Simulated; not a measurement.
# As (R-3m, 2 atoms in the cell) under biaxial strain in the (0001) plane, that of a and b

Wanted: the shifts of the zone-centre modes of As (R-3m, 2 atoms in the cell) with strain.

Calculated with an electronic-structure code; DFT LDA, scalar-relativistic, plane waves, PAW; PAW set soft_1.

The database entry behind the starting cell differs from later determinations by our own check (old inner coordinate), so it need not match the best structure at ambient conditions.

## Step 1: The structure

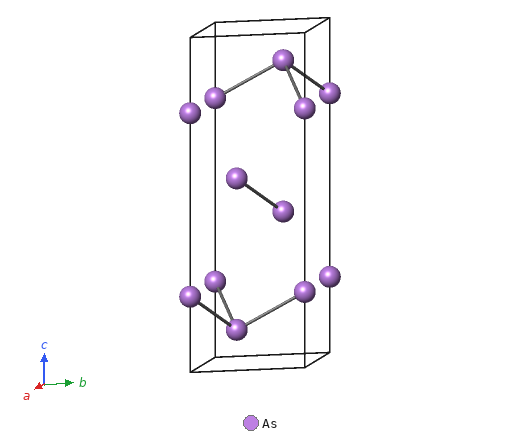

The starting structure, seen slightly off an axis (arsenic purple). This picture shows the conventional cell, with its axes. Bonds to atoms that aren't drawn are left out. Some periodic images of atoms are drawn too.

## Step 2: Relaxation

Harmonic phonons are second derivatives at a point where the forces vanish, and they are wanted at zero stress, so atoms and cell are relaxed first.

input.yaml

```yaml
crystal:
  lattice:
    - [1.8807968987, 1.0858785957, 3.5140619945]
    - [-1.8807968987, 1.0858785957, 3.5140619945]
    - [0.0, -2.1717571915, 3.5140619945]
  atoms:
    - { symbol: As, position: [0.774, 0.774, 0.774] }
    - { symbol: As, position: [0.226, 0.226, 0.226] }
kpoints:
  mp_grid: { grid: [15, 15, 15] }
hamiltonian:
  xc: lda
  pseudopotentials: { kind: paw, paw: { folder: soft_1 }, xc_functional: pbe }
scf:
  occupations: { method: gaussian, width: 0.1 }
output:
  forces: true
  stress: true
  eigenvalues: true
  write_density: true
  write_potential: true
  elf: true
  volumetric_format: npy
relax:
  adjacent_minimum: "off"
  f_tol: 0.005
  max_steps: 80
  cell: { stress_tol: 0.05 }
```

Command:

```sh
$ dft run input.yaml --threads 4 --pin off --max-ram 10240MiB --backend cpu --events-out ev --progress --plain --runs-dir out
```

Numbers of over 12 decimals in the logs are rounded to 6 here.

The program printed:

```text
Engine: dft, aarch64-unknown-linux-gnu
Pseudopotentials: kind: paw
Pseudopotential: As, paw, valence charge 15, recommended cutoff 420 eV (normal), soft_1/As.paw
Functional definition: SPW92
  exchange = slater_x
  correlation = pw_c
Crystal: 2 atoms, lattice volume = 43.061 Å³
Basis set: ecut = 420 eV, 845 PW (Γ)
Bands: 19, of which v1, the nominal top of the filled ones, is band 15 counted from 1 (14 counted from 0)
Symmetry: 12 space group operations
Space group: R-3m (ITA 166), of the structure as read, at distance tolerance 3.5e-5 Å
k-points: 344 of 3375
Non-local potential: As, projectors of the file, l = 0: 2, l = 1: 2, l = 2: 3, l = 3: 1
PAW form: soft (Blöchl's): semilocal exchange-correlation on the pseudo side does not see the compensation charge
PAW frozen core: As, regenerated for the run's functional, and the local potential with it (the file was generated under x = pbe(κ = 0.804, μ = 0.219515), c = pbe(β = 0.066725))
PAW one-centre angular grid: As, 590 points (default); XC on 64 Gauss nodes
Initial density: superposition of atomic densities (chi_scale 0.1, normalization cell)
Initial wavefunctions: pseudopotential atomic-orbital guess
Functional: x = slater, c = lda
SCF iter   1: F=—  HF=-9547.369007 eV  |F-HF|=—  |Δ(HF+E_count)|=         —  Δρ=2.39e-2  dr2=1.73e-1  ethr=3.10e-3  ⟨swp⟩=5.2  Hψ=30681  notcnv=0
preconditioner: auto → Kerker (q_TF=auto, 2.569 Å⁻¹)  [metal: Δε(μ)=0.028 eV  Ē_g=10.281 eV  σ=0.100 eV  W_gap=0.16  n_scr=14 (ndim 8)  ℏωp=17.9 eV  f_vac=0.000  D(μ)=0.16/eV (n_scr^D=0)]
SCF iter   2: F=—  HF=-9547.343693 eV  |F-HF|=—  |Δ(HF+E_count)|=   2.53e-2  Δρ=1.50e-2  dr2=7.46e-2  ethr=5.75e-4  ⟨swp⟩=2.0  Hψ=10494  notcnv=0
SCF iter   3: F=—  HF=-9547.326339 eV  |F-HF|=—  |Δ(HF+E_count)|=   1.74e-2  Δρ=2.11e-3  dr2=2.44e-3  ethr=2.49e-4  ⟨swp⟩=3.0  Hψ=9641  notcnv=0
SCF iter   4: F=—  HF=-9547.325940 eV  |F-HF|=—  |Δ(HF+E_count)|=   3.99e-4  Δρ=8.76e-4  dr2=3.90e-4  ethr=8.12e-6  ⟨swp⟩=2.0  Hψ=11796  notcnv=0
SCF iter   5: F=—  HF=-9547.325686 eV  |F-HF|=—  |Δ(HF+E_count)|=   2.54e-4  Δρ=3.82e-4  dr2=6.02e-5  ethr=1.30e-6  ⟨swp⟩=2.0  Hψ=10145  notcnv=0
SCF iter   6: F=—  HF=-9547.325706 eV  |F-HF|=—  |Δ(HF+E_count)|=   1.96e-5  Δρ=8.77e-5  dr2=2.50e-6  ethr=2.01e-7  ⟨swp⟩=2.0  Hψ=11690  notcnv=0
SCF iter   7: F=—  HF=-9547.325704 eV  |F-HF|=—  |Δ(HF+E_count)|=   1.81e-6  Δρ=2.54e-5  dr2=1.31e-7  ethr=8.35e-9  ⟨swp⟩=2.0  Hψ=11700  notcnv=0
SCF iter   8: F=-9547.325704 eV  HF=-9547.325704 eV  |F-HF|=1.08e-9  |Δ(HF+E_count)|=   8.73e-8  Δρ=4.62e-6  dr2=1.03e-8  ethr=3.33e-10  ⟨swp⟩=8.6  Hψ=43757  notcnv=0
SCF 1 converged in 8 iterations: F = -9547.325704 eV  dr2 = 1.03e-8
  greatest PAW one-centre occupation: 0.999 electrons in one spin orbital (limit 2), on the As atom at site 1 (counted from 0), in its partial waves of l = 2
relax step   1: F+E_penalty+E_count = -9547.32570426 eV  Δ(F+E_penalty+E_count) = +0.000e0 eV  max|allowed force component| = 2.539e-1 eV/Å  Δτ_max = 0.0000 Å  P = -1.269 GPa  Ω = 43.061 Å³  (8 SCF iters, dr2 threshold 1.00e-7 eV, accepted)
Crystal: 2 atoms, lattice volume = 39.720 Å³
Basis set: ecut = 420 eV, 773 PW (Γ)
Initial density: handed on by an earlier stage of this run
Initial wavefunctions: those handed on with the density
iter 1 solved again at ethr=1.47e-5 eV; its pass at ethr=3.10e-3 eV (dr2=4.40e-3 eV) is discarded
SCF iter   1: F=—  HF=-9547.334219 eV  |F-HF|=—  |Δ(HF+E_count)|=         —  Δρ=4.97e-3  dr2=4.39e-3  ethr=1.47e-5  ⟨swp⟩=2.0  Hψ=41730  notcnv=0
preconditioner: auto → Kerker (q_TF=auto, 2.604 Å⁻¹)  [metal: Δε(μ)=0.019 eV  Ē_g=10.538 eV  σ=0.100 eV  W_gap=0.10  n_scr=14 (ndim 8)  ℏωp=18.6 eV  f_vac=0.000  D(μ)=0.25/eV (n_scr^D=0)]
SCF iter   2: F=—  HF=-9547.333574 eV  |F-HF|=—  |Δ(HF+E_count)|=   6.45e-4  Δρ=2.75e-3  dr2=1.54e-3  ethr=1.46e-5  ⟨swp⟩=1.0  Hψ=6538  notcnv=0
SCF iter   3: F=—  HF=-9547.333491 eV  |F-HF|=—  |Δ(HF+E_count)|=   8.27e-5  Δρ=5.85e-4  dr2=8.43e-5  ethr=5.14e-6  ⟨swp⟩=2.0  Hψ=11841  notcnv=0
SCF iter   4: F=—  HF=-9547.333494 eV  |F-HF|=—  |Δ(HF+E_count)|=   2.67e-6  Δρ=2.39e-4  dr2=1.57e-5  ethr=2.81e-7  ⟨swp⟩=3.0  Hψ=11779  notcnv=0
SCF iter   5: F=—  HF=-9547.333491 eV  |F-HF|=—  |Δ(HF+E_count)|=   3.11e-6  Δρ=1.00e-4  dr2=3.40e-6  ethr=5.23e-8  ⟨swp⟩=2.1  Hψ=11464  notcnv=0
SCF iter   6: F=—  HF=-9547.333491 eV  |F-HF|=—  |Δ(HF+E_count)|=   2.23e-7  Δρ=3.50e-5  dr2=7.16e-7  ethr=1.13e-8  ⟨swp⟩=2.0  Hψ=10881  notcnv=0
SCF iter   7: F=-9547.333491 eV  HF=-9547.333491 eV  |F-HF|=3.43e-9  |Δ(HF+E_count)|=   1.41e-7  Δρ=9.64e-6  dr2=3.78e-8  ethr=6.67e-10  ⟨swp⟩=9.0  Hψ=50895  notcnv=0
SCF 2 converged in 7 iterations: F = -9547.333491 eV  dr2 = 3.78e-8
relax step   2: F+E_penalty+E_count = -9547.33349056 eV  Δ(F+E_penalty+E_count) = -7.786e-3 eV  max|allowed force component| = 1.813e-1 eV/Å  Δτ_max = 0.0674 Å  P = +1.752 GPa  Ω = 39.720 Å³  energy of the carried Pulay correction = +7.639e-4 eV  (7 SCF iters, dr2 threshold 2.00e-7 eV, accepted)
Crystal: 2 atoms, lattice volume = 40.974 Å³
Basis set: ecut = 420 eV, 809 PW (Γ)
iter 1 solved again at ethr=1.87e-6 eV; its pass at ethr=3.10e-3 eV (dr2=5.61e-4 eV) is discarded
SCF iter   1: F=—  HF=-9547.349682 eV  |F-HF|=—  |Δ(HF+E_count)|=         —  Δρ=1.59e-3  dr2=6.12e-4  ethr=1.87e-6  ⟨swp⟩=2.0  Hψ=43407  notcnv=0
preconditioner: auto → Kerker (q_TF=auto, 2.590 Å⁻¹)  [metal: Δε(μ)=0.066 eV  Ē_g=10.399 eV  σ=0.100 eV  W_gap=0.34  n_scr=14 (ndim 8)  ℏωp=18.3 eV  f_vac=0.002  D(μ)=0.13/eV (n_scr^D=0)]
SCF iter   2: F=—  HF=-9547.349608 eV  |F-HF|=—  |Δ(HF+E_count)|=   7.41e-5  Δρ=9.36e-4  dr2=2.54e-4  ethr=1.87e-6  ⟨swp⟩=1.0  Hψ=6536  notcnv=0
SCF iter   3: F=—  HF=-9547.349591 eV  |F-HF|=—  |Δ(HF+E_count)|=   1.68e-5  Δρ=2.05e-4  dr2=1.38e-5  ethr=8.46e-7  ⟨swp⟩=2.9  Hψ=11469  notcnv=0
SCF iter   4: F=—  HF=-9547.349590 eV  |F-HF|=—  |Δ(HF+E_count)|=   8.07e-7  Δρ=8.93e-5  dr2=3.40e-6  ethr=4.61e-8  ⟨swp⟩=2.2  Hψ=11369  notcnv=0
SCF iter   5: F=—  HF=-9547.349590 eV  |F-HF|=—  |Δ(HF+E_count)|=   5.52e-7  Δρ=3.69e-5  dr2=3.55e-7  ethr=1.13e-8  ⟨swp⟩=2.0  Hψ=10657  notcnv=0
SCF iter   6: F=-9547.349590 eV  HF=-9547.349590 eV  |F-HF|=2.03e-9  |Δ(HF+E_count)|=   1.93e-8  Δρ=8.86e-6  dr2=3.41e-8  ethr=6.67e-10  ⟨swp⟩=10.0  Hψ=52066  notcnv=0
SCF 3 converged in 6 iterations: F = -9547.349590 eV  dr2 = 3.41e-8
relax step   3: F+E_penalty+E_count = -9547.34958960 eV  Δ(F+E_penalty+E_count) = -1.610e-2 eV  max|allowed force component| = 5.792e-2 eV/Å  Δτ_max = 0.0218 Å  P = -0.061 GPa  Ω = 40.974 Å³  energy of the carried Pulay correction = +4.701e-4 eV  (6 SCF iters, dr2 threshold 2.00e-7 eV, accepted)
[...]
relax step   4: F+E_penalty+E_count = -9547.35151354 eV  Δ(F+E_penalty+E_count) = -1.924e-3 eV  max|allowed force component| = 2.247e-2 eV/Å  Δτ_max = 0.0005 Å  P = -0.118 GPa  Ω = 40.874 Å³  energy of the carried Pulay correction = +4.931e-4 eV  (5 SCF iters, dr2 threshold 2.00e-7 eV, accepted)
[...]
relax step   5: F+E_penalty+E_count = -9547.35163870 eV  Δ(F+E_penalty+E_count) = -1.252e-4 eV  max|allowed force component| = 4.011e-3 eV/Å  Δτ_max = 0.0025 Å  P = +0.008 GPa  Ω = 40.757 Å³  energy of the carried Pulay correction = +5.202e-4 eV  (4 SCF iters, dr2 threshold 6.09e-8 eV, accepted)
Initial wavefunctions: pseudopotential atomic-orbital guess (no wavefunctions were taken with the density)
iter 1 solved again at ethr=3.07e-8 eV; its pass at ethr=3.10e-3 eV (dr2=9.22e-6 eV) is discarded
SCF iter   1: F=—  HF=-9547.351222 eV  |F-HF|=—  |Δ(HF+E_count)|=         —  Δρ=6.09e-5  dr2=3.53e-7  ethr=3.07e-8  ⟨swp⟩=2.7  Hψ=47205  notcnv=0
SCF iter   2: F=—  HF=-9547.351222 eV  |F-HF|=—  |Δ(HF+E_count)|=   1.21e-7  Δρ=3.61e-5  dr2=1.62e-7  ethr=1.18e-9  ⟨swp⟩=2.0  Hψ=10009  notcnv=0
SCF iter   3: F=—  HF=-9547.351222 eV  |F-HF|=—  |Δ(HF+E_count)|=   7.90e-9  Δρ=9.51e-6  dr2=1.73e-8  ethr=5.41e-10  ⟨swp⟩=1.0  Hψ=6536  notcnv=0
SCF iter   4: F=—  HF=-9547.351222 eV  |F-HF|=—  |Δ(HF+E_count)|=   1.00e-8  Δρ=2.17e-6  dr2=1.59e-9  ethr=5.77e-11  ⟨swp⟩=2.0  Hψ=10015  notcnv=0
SCF iter   5: F=—  HF=-9547.351222 eV  |F-HF|=—  |Δ(HF+E_count)|=  5.44e-10  Δρ=4.39e-7  dr2=1.38e-10  ethr=5.31e-12  ⟨swp⟩=2.0  Hψ=11698  notcnv=0
SCF iter   6: F=-9547.351222 eV  HF=-9547.351222 eV  |F-HF|=3.64e-12  |Δ(HF+E_count)|=    0.00e0  Δρ=1.41e-7  dr2=1.29e-11  ethr=1.00e-12  ⟨swp⟩=5.3  Hψ=28319  notcnv=0
SCF 6 converged in 6 iterations: F = -9547.351222 eV  dr2 = 1.29e-11
relax step   6: F+E_penalty+E_count = -9547.35122226 eV  Δ(F+E_penalty+E_count) = +4.164e-4 eV  max|allowed force component| = 4.177e-3 eV/Å  Δτ_max = 0.0000 Å  P = +0.003 GPa  Ω = 40.757 Å³  stress off target by 3.14e-3 GPa  SCF on the basis re-selected at this cell (its energy is not comparable with the rows above)  (6 SCF iters)
basis re-selected at this cell: Δ(F+E_penalty+E_count) = +4.164e-4 eV, ΔP = -0.006 GPa vs the last step (what re-selecting the basis moved, of the pressure what is left beyond the Pulay correction that the steps carried, after the strain that the cell walked since its last selection, with what the two solves' SCF thresholds leave and, on support functions, any second-order correction that the steps lacked; it is no measure of the basis error at this ecutwfc). The dense FFT grid was sized anew with the basis: this SCF ran on 27×27×27 points, the steps before it on 30×30×30, so part of this shift can come from that change (see relax.cell in the input reference). [rest of the remark cut]
SCF converged after 6 iterations
Free energy (F): -9547.351222 eV
Harris-Foulkes:  -9547.351222 eV  (|F-HF|=3.64e-12)
Internal energy: -9547.350641 eV  (E = F + TS)
E sigma→0 (E₀):  -9547.350931 eV
Entropy (-TS):   -0.000582 eV (-0.291 meV/atom)
Fermi energy:    10.720416 eV
--- Per-component energies (eV) ---
  E_band       = -471.562505
  E_kinetic    = 195.187272
  E_local      = -3747.545936  (includes V_loc(G=0)·N_el)
  E_nonlocal   = -778.518742
  E_hartree    = 2122.090258
  E_xc         = -140.674282
  E_vxc        = -148.207923  (∫ρ·V_xc dr)
  E_paw        = -3864.492102  (= ΣΔE_a)
  E_vpaw       = -236.657611  (= ΣTr[D̂ρ^β])
  E_aug_tail   = -0.000013  (compensation charges beyond the density's cutoff)
  E_ewald      = -3337.547554
  E_core_change = 4.150458  (= ΣΔE_core)
  E_smearing   = -0.000582  (= −TS)
  E_closure    = 0.000000  (closes the sum)
  Σ components = -9547.351222   (vs F -9547.351222, Δ=0.00e0)
--- Forces (eV/Å), atoms counted from 1 ---
  atom   1  As    -0.00000000     0.00000000    -0.00417705
  atom   2  As     0.00000000    -0.00000000     0.00417705
  max |Σ_I F_I| component: 2.31e-18 eV/Å
--- Stress (GPa, compression-positive) ---
        0.003136       0.000000      -0.000000
        0.000000       0.003136       0.000000
       -0.000000       0.000000       0.001463
  P = ⅓ Tr σ = 0.0026 GPa (0.026 kbar)
--- Band table (eV; the first three rows and the last of 344) ---
  k-point 0: bands = [... 11 lower, 5.1615, 8.3200, 8.6045, 8.6045, 12.8766, 13.8918, 13.8918, 17.2356]
  k-point 1: bands = [... 11 lower, 4.8866, 8.3438, 8.5751, 8.6680, 12.9269, 13.7434, 13.7866, 16.8810]
  k-point 2: bands = [... 11 lower, 4.1877, 8.3106, 8.4970, 8.8918, 12.8986, 13.3921, 13.4681, 16.4144]
  k-point 343: bands = [... 11 lower, 0.2183, 8.0710, 8.7779, 10.3530, 11.0782, 11.2950, 12.9540, 19.0001]
--- Relaxed structure (5 steps of the walk, 5 accepted, 1 SCFs on fresh bases) ---
  F+E_penalty+E_count = -9547.35122226 eV   max|allowed force component| = 4.177e-3 eV/Å   (the final SCF, on the basis selected at the relaxed cell)
  cell:  # Å, volume = 40.7570 Å³
    - [1.879923, 1.085374, 3.329135]
    - [-1.879923, 1.085374, 3.329135]
    - [0, -2.170749, 3.329135]
  atoms:
    - { symbol: As, position: [0.769485, 0.769485, 0.769485] }
    - { symbol: As, position: [0.230515, 0.230515, 0.230515] }
```

It took 28 s on 4 threads of Arm Neoverse V1, shared host; peak memory 0.53 GiB.

Relaxation path:

```
step  energy less that of the first step (eV)  largest force component (eV/Å)  pressure (GPa)  volume (Å³)
   1                                   0.0000                          0.2539           -1.27        43.06
   2                                  -0.0078                          0.1813            1.75        39.72
   3                                  -0.0239                          0.0579           -0.06        40.97
   4                                  -0.0258                          0.0225           -0.12        40.87
   5                                  -0.0259                          0.0040            0.01        40.76
  6*                                  -0.0255                          0.0042            0.00        40.76
```

Relaxation steps marked * repeat the geometry before them on a plane-wave basis chosen anew for their cell, so energy and pressure can jump there.

Forces are held to the 12 operations that the run works with; a distortion that breaks them can't arise in this run.

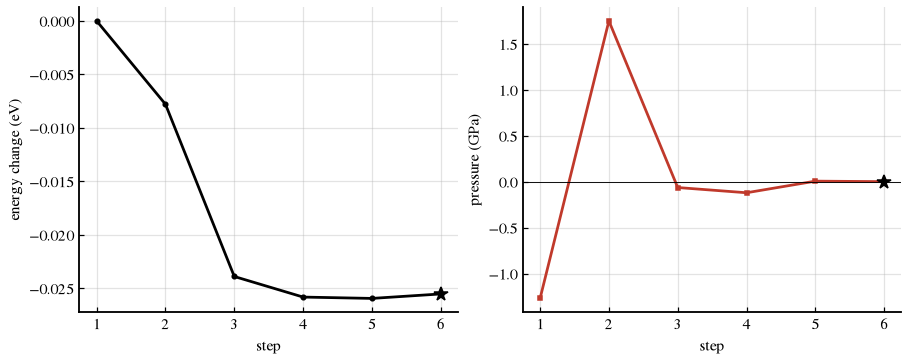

Energy and pressure along the relaxation. Stars mark steps on a basis chosen anew.

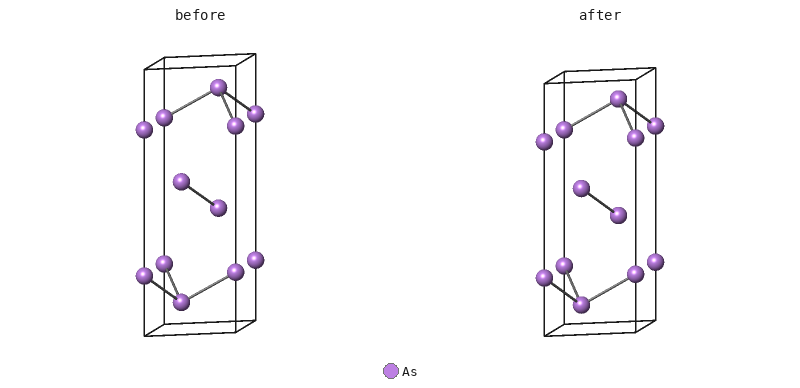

The structure before and after the relaxation, drawn at the same scale. Bonds to atoms that aren't drawn are left out.

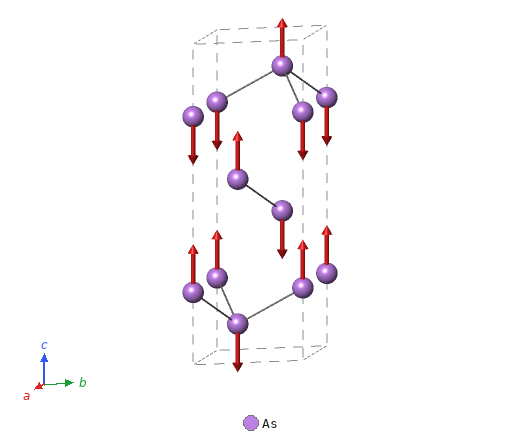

Displacements in the relaxation, exaggerated, measured against the changing cell; the longest in the cell stands for 0.05 Å. Bonds to atoms that aren't drawn are left out. Some periodic images of atoms are drawn too.

```
conventional cell, symmetrised  before  after  change
                         a (Å)   3.762  3.760  -0.0 %
                         b (Å)   3.762  3.760  -0.0 %
                         c (Å)  10.542  9.987  -5.3 %
              volume (Å³/atom)   21.53  20.38  -5.4 %
```

The atoms that moved most (Å, as changes of fractional coordinates times the final cell):

```
atom     dx     dy      dz  length
 As1  0.000  0.000  -0.045   0.045
 As2  0.000  0.000   0.045   0.045
```

The relaxed structure:

```xyz
2
Lattice="1.8799 1.0854 3.3291 -1.8799 1.0854 3.3291 0.0000 -2.1707 3.3291" Properties=species:S:1:pos:R:3 pbc="T T T"
As    0.0000    0.0000    7.6852
As    0.0000    0.0000    2.3022
```

Numbers from this step:

```
pressure          : 0.002578 GPa
volume per atom   : 20.38 Å³
gap on the k-mesh : 0 eV
```

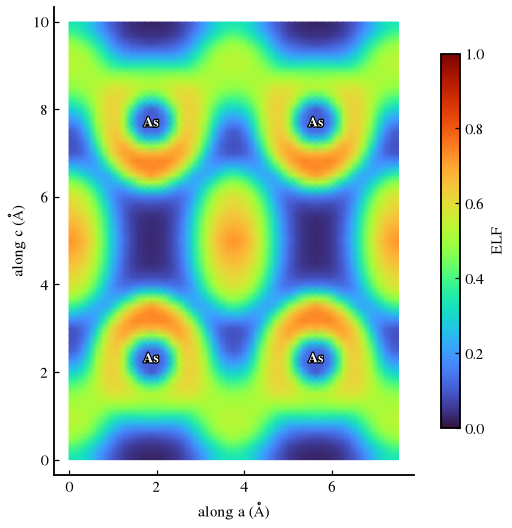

ELF in the ac plane of the conventional cell at fractional y = 0.000, with atoms of As within 0.2 Å of it. It is the smooth field of the valence electrons, not physical close to the nuclei. The map starts off the cell's origin, so that atoms lie inside it.

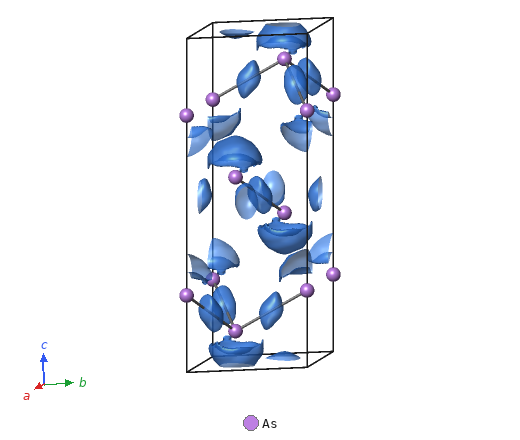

Surface of ELF = 0.66. Bonds to atoms that aren't drawn are left out.

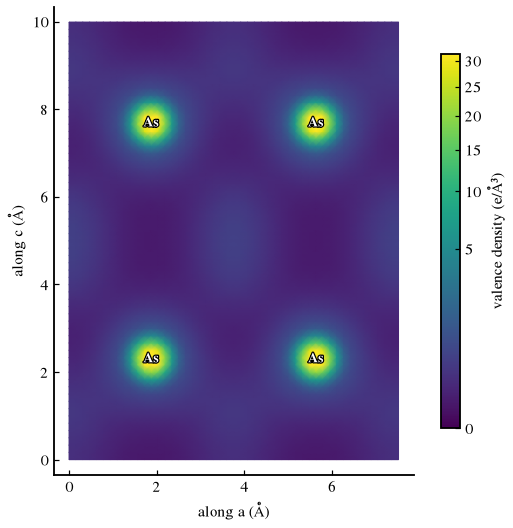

Valence density in the ac plane of the conventional cell at fractional y = 0.000, with atoms of As within 0.2 Å of it. It is the smooth field of the valence electrons, not physical close to the nuclei. The map starts off the cell's origin, so that atoms lie inside it. The colour scale is stretched toward low values.

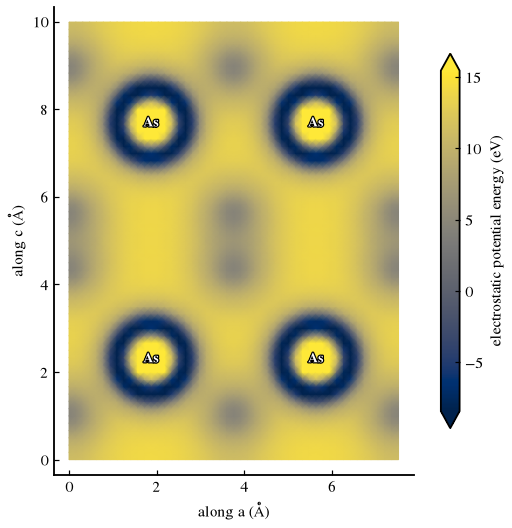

Electrostatic potential energy in the ac plane of the conventional cell at fractional y = 0.000, with atoms of As within 0.2 Å of it. With pseudopotentials it is smooth inside the atoms' cores, unlike the true potential. The map starts off the cell's origin, so that atoms lie inside it.

In this step the volume went from 21.53 to 20.38 Å³/atom.

(Part 1 of 3 ends here.)

[Logs are printed without paths, hosts, clocks, repeated set-up lines and the standing remarks that a program may print on its own settings, such as how far it seeks lower states.]

[Hosts, paths, dates, database ids (printed as entryN), source tags and the programs' standing remarks are cut or masked in the printed files.]
